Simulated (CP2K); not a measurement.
# PBE/DZVP-MOLOPT-SR-GTH (core potential) run of AlF3 (SMILES F[Al](F)F)

What is the energy change on altering one bond length of AlF3 at PBE/DZVP-MOLOPT-SR-GTH (core potential)? 

The calculation is run with CP2K 2026.2.

2 further runs of the same task are left out: 2 set aside as unsound or not needed.

### 1 The structure to begin with

AlF3: 4 atoms, total charge 0, spin state singlet. As SMILES, `F[Al](F)F`. Geometry: relaxed at PBE0-D4/def2-TZVP.

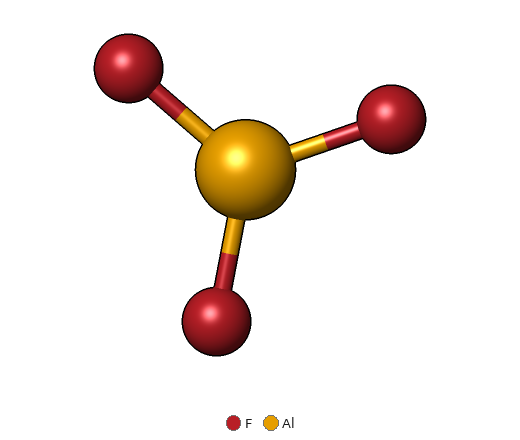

Viewed from a chosen angle; fluorine red, aluminium amber.

### 2 The energy at PBE/DZVP-MOLOPT-SR-GTH (core potential)

run.inp

```
&GLOBAL
   PROJECT run
   RUN_TYPE ENERGY
   PRINT_LEVEL MEDIUM
&END GLOBAL

&FORCE_EVAL
   METHOD QUICKSTEP
   &DFT
      BASIS_SET_FILE_NAME BASIS_MOLOPT
      POTENTIAL_FILE_NAME GTH_POTENTIALS
      # Quickstep
      &QS
         METHOD GPW
         EPS_DEFAULT 1.0E-10
      &END QS
      &MGRID
         CUTOFF 400
         REL_CUTOFF 50
         NGRIDS 4
      &END MGRID
      # isolated system
      &POISSON
         PERIODIC NONE
         POISSON_SOLVER MULTIPOLE
      &END POISSON
      &SCF
         SCF_GUESS ATOMIC
         EPS_SCF 1.0E-06
         MAX_SCF 50
         &OT
            MINIMIZER DIIS
            PRECONDITIONER FULL_ALL
         &END OT
         &OUTER_SCF
            EPS_SCF 1.0E-06
            MAX_SCF 5
         &END OUTER_SCF
      &END SCF
      # exchange and correlation
      &XC
         &XC_FUNCTIONAL PBE
         &END XC_FUNCTIONAL
      &END XC
      &PRINT
         &MOMENTS
            PERIODIC F
            REFERENCE COM
            MAX_MOMENT 1
         &END MOMENTS
         &MO_CUBES
            NLUMO 1
            NHOMO -1
            WRITE_CUBE F
         &END MO_CUBES
         &HIRSHFELD OFF
         &END HIRSHFELD
      &END PRINT
   &END DFT
   # structure
   &SUBSYS
      # box in angstrom
      &CELL
         ABC 9.3 9.1 8.9
         PERIODIC NONE
      &END CELL
      &COORD
         SCALED T
         F    0.62366398   0.38693846   0.60731517
         Al   0.53125430   0.46634286   0.47471180
         F    0.37633602   0.39903297   0.42413764
         F    0.59376290   0.61306154   0.39268483
      &END COORD
      &KIND F
         BASIS_SET DZVP-MOLOPT-SR-GTH-q7
         POTENTIAL GTH-PBE-q7
      &END KIND
      &KIND Al
         BASIS_SET DZVP-MOLOPT-SR-GTH-q3
         POTENTIAL GTH-PBE-q3
      &END KIND
   &END SUBSYS
&END FORCE_EVAL
```

On the command line:

```console
$ OMP_NUM_THREADS=1 cp2k.psmp -i run.inp -o run.out
```

Standard output:

```text
CP2K| version string:                                       CP2K version 2026.2
 CP2K| Input file name                                                   run.inp

 GLOBAL| Basis set file name                                        BASIS_MOLOPT
 GLOBAL| Potential file name                                      GTH_POTENTIALS
 GLOBAL| Coordinate file name                                      __STD_INPUT__
 GLOBAL| Method name                                                        CP2K
 GLOBAL| Project name                                                        run
 GLOBAL| Run type                                                         ENERGY
 GLOBAL| FFT library                                                       FFTW3
 GLOBAL| Diagonalization library                                       ScaLAPACK
 GLOBAL| Global print level                                               MEDIUM
 GLOBAL| Total number of message passing processes                             1
 GLOBAL| Number of threads for this process                                    1
 GLOBAL| CPU model name                                                  UNKNOWN

 CELL| Volume [angstrom^3]:                                           753.207000
 CELL| Vector a [angstrom]:       9.300     0.000     0.000   |a| =     9.300000
 CELL| Vector b [angstrom]:       0.000     9.100     0.000   |b| =     9.100000
 CELL| Vector c [angstrom]:       0.000     0.000     8.900   |c| =     8.900000
 CELL| Angle (b,c), alpha [degree]:                                    90.000000
 CELL| Angle (a,c), beta  [degree]:                                    90.000000
 CELL| Angle (a,b), gamma [degree]:                                    90.000000
 CELL| Numerically orthorhombic:                                             YES
 CELL| Periodicity                                                          NONE

 GENERATE|  Preliminary Number of Bonds generated:                             0
 GENERATE|  Achieved consistency in connectivity generation.

 PW_GRID| Information for grid number                                          1
 PW_GRID| Cutoff [a.u.]                                                     36.8
 PW_GRID| spherical cutoff:                                                   NO
 PW_GRID|   Bounds   1              0      49                Points:          50
 PW_GRID|   Bounds   2              0      49                Points:          50
 PW_GRID|   Bounds   3              0      49                Points:          50
 PW_GRID| Volume element (a.u.^3)  0.4066E-01     Volume (a.u.^3)      5082.8928
 PW_GRID| Grid span                                                    HALFSPACE

 DFT| Spin restricted Kohn-Sham (RKS) calculation                            RKS
 DFT| Multiplicity                                                             1
 DFT| Number of spin states                                                    1
 DFT| Charge                                                                   0
 DFT| Self-interaction correction (SIC)                                       NO
 DFT| Cutoffs: density                                              1.000000E-10
 DFT|          gradient                                             1.000000E-10
 DFT|          tau                                                  1.000000E-10
 DFT|          cutoff_smoothing_range                               0.000000E+00
 DFT| XC density smoothing                                                  NONE
 DFT| XC derivatives                                                          PW

 FUNCTIONAL| PBE:

 QS| Method:                                                                 GPW
 QS| Density plane wave grid type                        NON-SPHERICAL FULLSPACE
 QS| Number of grid levels:                                                    4
 QS| Density cutoff [a.u.]:                                                200.0
 QS| Multi grid cutoff [a.u.]: 1) grid level                               200.0
 QS|                           2) grid level                                66.7
 QS|                           3) grid level                                22.2
 QS|                           4) grid level                                 7.4
 QS| Grid level progression factor:                                          3.0
 QS| Relative density cutoff [a.u.]:                                        25.0
 QS| Interaction thresholds: eps_pgf_orb:                                1.0E-05
 QS|                         eps_filter_matrix:                          0.0E+00
 QS|                         eps_core_charge:                            1.0E-12
 QS|                         eps_rho_gspace:                             1.0E-10
 QS|                         eps_rho_rspace:                             1.0E-10
 QS|                         eps_gvg_rspace:                             1.0E-05
 QS|                         eps_ppl:                                    1.0E-02
 QS|                         eps_ppnl:                                   1.0E-07

 ATOMIC KIND INFORMATION

  1. Atomic kind: F                                     Number of atoms:       3

     Orbital Basis Set                                     DZVP-MOLOPT-SR-GTH-q7

       Number of orbital shell sets:                                           1
       Number of orbital shells:                                               5
       Number of primitive Cartesian functions:                                5
[... 121 lines left out ...]
  Step     Update method      Time    Convergence         Total energy    Change
[... 1 line left out ...]
  Decoupling Energy:                                               0.0011319653
[... 1 line left out ...]
  Decoupling Energy:                                               0.0142044386
[... 1 line left out ...]
  Decoupling Energy:                                               0.0057234343
[... 1 line left out ...]
  Decoupling Energy:                                               0.0001054803
[... 1 line left out ...]
  Decoupling Energy:                                               0.0006332215
[... 1 line left out ...]
  Decoupling Energy:                                               0.0003208008
[... 1 line left out ...]
  Decoupling Energy:                                               0.0002145463
[... 1 line left out ...]
  Decoupling Energy:                                               0.0002345924
[... 1 line left out ...]
  Decoupling Energy:                                               0.0002297784
[... 1 line left out ...]
  Decoupling Energy:                                               0.0002290560
[... 1 line left out ...]
  Decoupling Energy:                                               0.0002243057
[... 1 line left out ...]
  Decoupling Energy:                                               0.0002304699
[... 1 line left out ...]
  Decoupling Energy:                                               0.0002166843
[... 1 line left out ...]
  Decoupling Energy:                                               0.0002184902
[... 1 line left out ...]
  Decoupling Energy:                                               0.0002205055
    15 OT DIIS     0.15E+00    1.1     0.00113958       -74.9824277407 -1.18E-04
  Decoupling Energy:                                               0.0002189333
    16 OT DIIS     0.15E+00    1.1     0.00045765       -74.9825190588 -9.13E-05
  Decoupling Energy:                                               0.0002195714
    17 OT DIIS     0.15E+00    1.1     0.00022533       -74.9825286418 -9.58E-06
  Decoupling Energy:                                               0.0002194245
    18 OT DIIS     0.15E+00    1.1     0.00011685       -74.9825306022 -1.96E-06
  Decoupling Energy:                                               0.0002194173
    19 OT DIIS     0.15E+00    1.1     0.00006834       -74.9825310393 -4.37E-07
  Decoupling Energy:                                               0.0002194449
    20 OT DIIS     0.15E+00    1.1     0.00003907       -74.9825312673 -2.28E-07
  Decoupling Energy:                                               0.0002194259
    21 OT DIIS     0.15E+00    1.1     0.00003256       -74.9825312905 -2.32E-08
  Decoupling Energy:                                               0.0002194467
    22 OT DIIS     0.15E+00    1.1     0.00001205       -74.9825313171 -2.66E-08
  Decoupling Energy:                                               0.0002194432
    23 OT DIIS     0.15E+00    1.1     0.00000640       -74.9825313226 -5.48E-09
  Decoupling Energy:                                               0.0002194387
    24 OT DIIS     0.15E+00    1.0     0.00000340       -74.9825313249 -2.28E-09
  Decoupling Energy:                                               0.0002194469
    25 OT DIIS     0.15E+00    1.0     0.00000328       -74.9825313254 -4.99E-10
  Decoupling Energy:                                               0.0002194418
    26 OT DIIS     0.15E+00    1.0     0.00000185       -74.9825313256 -2.43E-10
  Decoupling Energy:                                               0.0002194424
    27 OT DIIS     0.15E+00    1.0     0.00000124       -74.9825313257 -1.12E-10
  Decoupling Energy:                                               0.0002194430
    28 OT DIIS     0.15E+00    1.1     0.00000069       -74.9825313258 -3.61E-11

  *** SCF run converged in    28 steps ***

  Electronic density on regular grids:        -24.0000001146       -0.0000001146
  Core density on regular grids:               23.9999999989       -0.0000000011
  Total charge density on r-space grids:       -0.0000001156
  Total charge density g-space grids:          -0.0000001156

  Overlap energy of the core charge distribution:               0.00000001373881
  Self energy of the core charge distribution:               -198.57919400256611
  Core Hamiltonian energy:                                     55.79766002979633
  Hartree energy:                                              82.69698113077706
  Exchange-correlation energy:                                -14.89797849751775

  Total energy:                                               -74.98253132577165

  outer SCF iter =    1 RMS gradient =   0.69E-06 energy =        -74.9825313258
  outer SCF loop converged in   1 iterations or   28 steps

 !-----------------------------------------------------------------------------!
                     Mulliken Population Analysis

 #  Atom  Element  Kind  Atomic population                           Net charge
       1     F        1          7.400293                             -0.400293
       2     Al       2          1.799743                              1.200257
       3     F        1          7.399894                             -0.399894
       4     F        1          7.400070                             -0.400070
 # Total charge                             24.000000                  0.000000

 !-----------------------------------------------------------------------------!

 ELECTRIC/MAGNETIC MOMENTS
  Reference Point [Bohr]              9.33650375      8.01948571      7.98397864
  Charges
    Electronic=    -24.00000000    Core=    24.00000000    Total=     0.00000000
  Dipoles are based on the traditional operator.
  Dipole moment [Debye]
    X=  0.4005496E-02 Y= -0.3534517E-02 Z= -0.4646561E-02  Total=      0.0070801

  Eigenvalues of the occupied subspace spin            1
 ---------------------------------------------
      -1.08545527     -1.07461910     -1.07459458     -0.45391248
      -0.41309102     -0.41308002     -0.39176080     -0.37945875
      -0.37943776     -0.37264445     -0.37260125     -0.35313178
 Fermi Energy [eV] :   -9.609204

  Using OT eigensolver for additional unoccupied orbitals spin            1
  Lowest Eigenvalues of the unoccupied subspace spin            1
 -----------------------------------------------------
 OT| Eigensolver reached convergence in 101 iterations
      -0.08605074

 HOMO - LUMO gap [eV] :    7.267645

 ENERGY| Total FORCE_EVAL ( QS ) energy [hartree]            -74.982531325771646

 MEMORY| Estimated peak process memory [MiB]                                 681

 -------------------------------------------------------------------------------
 ----                             MULTIGRID INFO                            ----
 -------------------------------------------------------------------------------
 count for grid        1:           3645          cutoff [a.u.]          200.00
 count for grid        2:           2596          cutoff [a.u.]           66.67
 count for grid        3:           1877          cutoff [a.u.]           22.22
 count for grid        4:            364          cutoff [a.u.]            7.41
 total gridlevel count  :           8482

 -------------------------------------------------------------------------------
 -                                                                             -
 -                                T I M I N G                                  -
 -                                                                             -
 -------------------------------------------------------------------------------
 SUBROUTINE                       CALLS  ASD         SELF TIME        TOTAL TIME
                                MAXIMUM       AVERAGE  MAXIMUM  AVERAGE  MAXIMUM
 CP2K                                 1  1.0    0.064    0.064   30.193   30.193
 qs_energies                          1  2.0    0.000    0.000   29.793   29.793
 scf_env_do_scf                       1  3.0    0.000    0.000   29.092   29.092
 scf_env_do_scf_inner_loop           28  4.0    0.003    0.003   28.170   28.170
 qs_ks_update_qs_env                 29  5.0    0.000    0.000   25.282   25.282
 rebuild_ks_matrix                   28  6.0    0.000    0.000   25.280   25.280
 qs_ks_build_kohn_sham_matrix        28  7.0    0.004    0.004   25.280   25.280
 qs_vxc_create                       28  8.0    0.001    0.001   20.654   20.654
 xc_vxc_pw_create                    28  9.0    0.219    0.219   20.653   20.653
 fft_wrap_pw1pw2                    482 10.3    0.010    0.010   15.726   15.726
 fft_wrap_pw1pw2_200                311 11.8    0.090    0.090   15.267   15.267
 xc_rho_set_and_dset_create          28 10.0    0.150    0.150   13.295   13.295
 xc_functional_eval                  28 11.0    0.000    0.000    9.683    9.683
 pbe_lda_eval                        28 12.0    9.682    9.682    9.682    9.682
 xc_pw_derive                       168 11.0    0.002    0.002    9.281    9.281
 -------------------------------------------------------------------------------

 -------------------------------------------------------------------------------
```

Run time: 31 s. Hardware: 1 thread of Arm Neoverse V1, shared host; peak memory 0.67 GiB.

(Continued in part 2 of 2.)
